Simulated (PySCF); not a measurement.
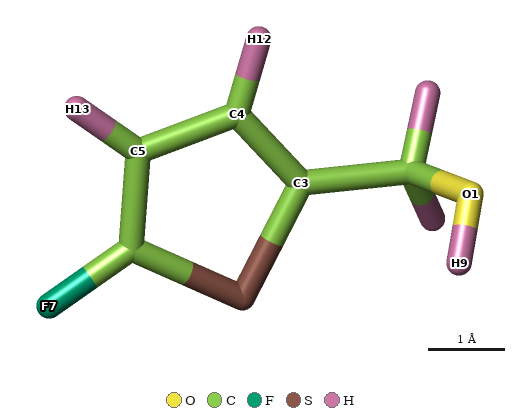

**Figure 1.** The structure (stick view, seen at a tilt; atoms are numbered from 1 in the order of the input). Bond lengths as drawn: C–C 1.35 to 1.50 Å, C–F 1.33 Å, C–H 1.07 to 1.10 Å, C–O 1.41 Å, C–S 1.73 to 1.74 Å and H–O 0.96 Å.

**C5H5FOS: spin–spin coupling calculation**

C5H5FOS, SMILES OCc1ccc(F)s1, computed with wB97X-D/MINI indirect spin-spin coupling, non-relativistic, gas phase (PySCF 2.14.0).

The geometry comes from this level: GFN2-xTB. Figures and captions count atoms from 1; the log counts them from 0 in places.

**The program's output**
```
coarse grid: 12328 points
cycle   1  E = -761.6884914530  dE =  1.874e+00  |g| = 5.998e-01  |ddm| = 5.971e+00
cycle   2  E = -761.7601815133  dE = -7.169e-02  |g| = 4.601e-01  |ddm| = 1.700e+00
cycle   3  E = -761.8240648495  dE = -6.388e-02  |g| = 2.720e-02  |ddm| = 7.057e-01
cycle   4  E = -761.8243331356  dE = -2.683e-04  |g| = 2.058e-02  |ddm| = 8.863e-02
cycle   5  E = -761.8244745216  dE = -1.414e-04  |g| = 2.380e-03  |ddm| = 3.577e-02
cycle   6  E = -761.8244783300  dE = -3.808e-06  |g| = 1.151e-03  |ddm| = 8.559e-03
final grid: 117464 points
cycle   7  E = -761.8696332612  dE = -3.683e-05  |g| = 3.996e-03  |ddm| = 2.472e-02
cycle   8  E = -761.8696352830  dE = -2.022e-06  |g| = 3.491e-03  |ddm| = 1.367e-02
cycle   9  E = -761.8696396026  dE = -4.320e-06  |g| = 3.748e-04  |ddm| = 6.595e-03
cycle  10  E = -761.8696396654  dE = -6.272e-08  |g| = 1.586e-04  |ddm| = 9.507e-04
cycle  11  E = -761.8696396775  dE = -1.217e-08  |g| = 4.440e-05  |ddm| = 4.254e-04
cycle  12  E = -761.8696396787  dE = -1.141e-09  |g| = 1.845e-05  |ddm| = 1.180e-04
cycle  13  E = -761.8696396790  dE = -3.051e-10  |g| = 4.809e-06  |ddm| = 7.986e-05
```

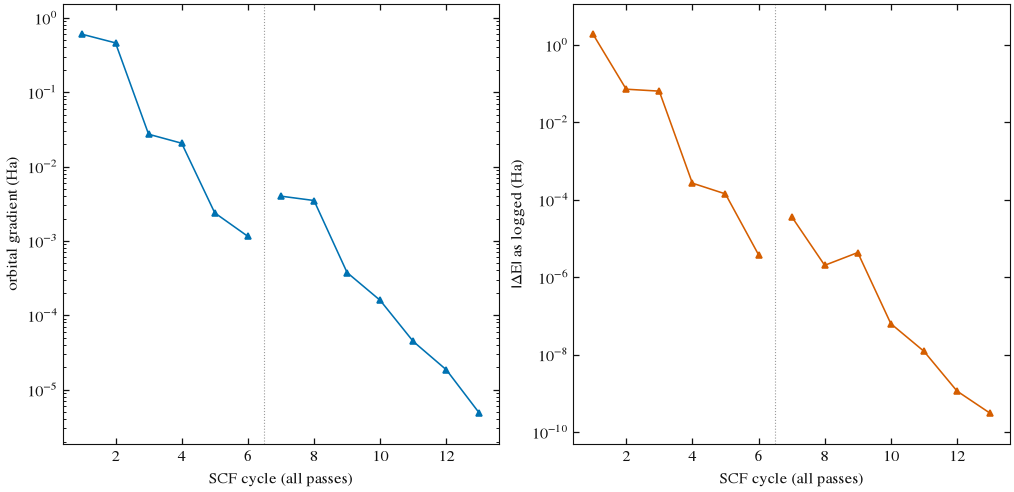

**Figure 2.** Convergence of the self-consistent field: orbital gradient and size of the energy change against the SCF cycle. The dotted line marks the change from a coarse to the final integration grid. The first 6 cycles use a coarse grid, the final grid takes over at cycle 7, and the field converges after 13 cycles in all.

```
converged SCF energy = -761.8696396790

Indirect spin-spin couplings (Hz)
  i      j    bonds     total        FC       PSO       DSO        SD
  0 O    1 C    1     22.702    21.376     1.466    -0.140         -
  0 O    2 C    2     -0.436    -1.011     0.602    -0.027         -
  0 O    3 C    3      0.399     0.158     0.235     0.006         -
  0 O    6 F    5      0.700    -0.157     0.559     0.101     0.197
  0 O    8 H    1     -3.278     3.484    -5.981    -0.781         -
  0 O    9 H    2     -2.340    -1.958    -0.475     0.094         -
  0 O   10 H    2     -7.499    -6.604    -0.928     0.034         -
  1 C    2 C    1     28.054    29.273    -1.549     0.331         -
  1 C    3 C    2     -0.106     0.091    -0.210     0.014         -
  1 C    4 C    3      1.853     1.923    -0.014    -0.056         -
  1 C    5 C    3      0.788     0.867    -0.029    -0.050         -
  1 C    6 F    4     -1.050    -1.001     0.103    -0.250     0.098
  1 C    7 S    2      1.993     2.116    -0.129     0.007         -
  1 C    8 H    2     -3.133    -2.498    -0.232    -0.403         -
  1 C    9 H    1     73.801    72.555    -0.024     1.269         -
  1 C   10 H    1     77.226    75.936     0.055     1.235         -
  1 C   11 H    3      1.521     1.545    -0.094     0.071         -
  1 C   12 H    4     -0.309    -0.047     0.027    -0.289         -
  2 C    3 C    1     35.765    43.424    -7.993     0.334         -
  2 C    4 C    2     -2.801    -2.867     0.020     0.046         -
  2 C    5 C    2      6.376     6.145     0.140     0.091         -
  2 C    6 F    3      0.542     0.912    -6.940    -0.294     6.864
  2 C    7 S    1    -22.894   -17.478    -5.482     0.067         -
  2 C    8 H    3      0.389     0.159     0.016     0.213         -
  2 C    9 H    2     -3.534    -3.581    -0.143     0.190         -
  2 C   10 H    2     -2.420    -2.502    -0.078     0.160         -
  2 C   11 H    2     -2.607    -0.972    -1.491    -0.144         -
  2 C   12 H    3      4.335     4.763    -0.020    -0.408         -
  3 C    4 C    1     32.451    36.899    -4.742     0.295         -
  3 C    5 C    2      0.370     0.152     0.147     0.070         -
  3 C    6 F    3    -12.238    -5.981    -1.678    -0.303    -4.275
  3 C    7 S    2     -0.733    -0.229    -0.505     0.002         -
  3 C    8 H    4     -0.374    -0.159    -0.058    -0.157         -
  3 C    9 H    3      3.097     3.472    -0.044    -0.331         -
  3 C   10 H    3      1.389     1.466    -0.220     0.143         -
  3 C   11 H    1     92.662    91.334     0.072     1.256         -
  3 C   12 H    2     -1.879    -0.899    -0.747    -0.233         -
  4 C    5 C    1     41.291    47.714    -6.790     0.367         -
  4 C    6 F    2     -4.837     7.600   -21.703    -0.079     9.346
  4 C    7 S    2     -0.933    -0.338    -0.595    -0.000         -
  4 C    9 H    4     -0.185     0.146    -0.037    -0.295         -
  4 C   10 H    4     -0.544    -0.337    -0.006    -0.201         -
  4 C   11 H    2     -1.299    -0.353    -0.743    -0.203         -
  4 C   12 H    1     92.743    91.262     0.221     1.259         -
  5 C    6 F    1   -364.372  -312.513   -41.722     1.409   -11.546
  5 C    7 S    1    -24.616   -19.152    -5.537     0.073         -
  5 C   10 H    4      0.444     0.686    -0.010    -0.233         -
  5 C   11 H    3      5.353     5.715     0.012    -0.374         -
  5 C   12 H    2     -3.715    -2.415    -1.178    -0.122         -
  6 F    7 S    2    -28.046    -3.376   -26.197    -0.009     1.536
  6 F   10 H    5      0.608     1.052     0.700    -0.978    -0.165
  6 F   11 H    4     -0.730     0.097     0.554    -1.366    -0.015
  6 F   12 H    3     -5.437    -1.923    -2.445    -0.202    -0.867
  7 S    8 H    4      0.203     0.145    -0.014     0.071         -
  7 S    9 H    3     -0.163    -0.144    -0.069     0.050         -
  7 S   10 H    3      1.653     1.796    -0.053    -0.090         -
  7 S   11 H    3     -0.311    -0.044    -0.139    -0.129         -
  7 S   12 H    3     -0.459    -0.229    -0.097    -0.132         -
  8 H    9 H    3     -0.095     0.098     0.367    -0.560         -
  8 H   10 H    3      3.461     6.821     0.766    -4.126         -
  8 H   11 H    5     -0.866     0.048     0.163    -1.076         -
  8 H   12 H    6     -0.734    -0.017     0.148    -0.865         -
  9 H   10 H    2     -8.569    -7.701     0.510    -1.378         -
  9 H   11 H    4     -1.319    -0.259     0.254    -1.314         -
  9 H   12 H    5     -0.893     0.169     0.221    -1.283         -
 10 H   11 H    4      0.602    -0.324    -0.325     1.252         -
 10 H   12 H    5     -0.639     0.056     0.170    -0.865         -
 11 H   12 H    3      1.376     1.882    -0.060    -0.447         -
```

The run was set up as follows.

**The input**
```
{"job": {"kind": "j", "xc": "wB97X-D", "basis": "MINI"}, "charge": 0, "multiplicity": 1}
O     -2.367235     0.819069     0.754187
C     -1.827046    -0.019092    -0.242571
C     -0.330440    -0.055274    -0.215576
C      0.478874    -0.859844     0.521722
C      1.857077    -0.589787     0.354523
C      2.054722     0.430995    -0.512915
F      3.226974     0.936746    -0.895381
S      0.589704     1.090603    -1.149531
H     -2.047652     1.718593     0.617659
H     -2.173046     0.292275    -1.238412
H     -2.221796    -1.015032    -0.027105
H      0.103644    -1.630319     1.169599
H      2.651833    -1.118448     0.846072
```

The first line tells a small driver script what to run in PySCF; the rest is the geometry in Å.

Launch command:
```bash
OMP_NUM_THREADS=1 python <driver script> task.json out
```

**Results in brief**

```json
{"quantity": "outcome", "value": "converged"}
{"quantity": "total energy", "value": "−761.869640 hartree"}
{"quantity": "HOMO", "value": "−10.20 eV"}
{"quantity": "LUMO", "value": "−0.54 eV"}
{"quantity": "dipole moment", "value": "0.61 D"}
{"quantity": "hardware", "value": "1 CPU thread, shared host"}
{"quantity": "wall time", "value": "13 s"}
{"quantity": "peak memory", "value": "0.5 GiB"}
```

Settings noted for this run: wB97X-D/MINI.

Hardware: one thread of Arm Neoverse N1. The machine was shared with other jobs.
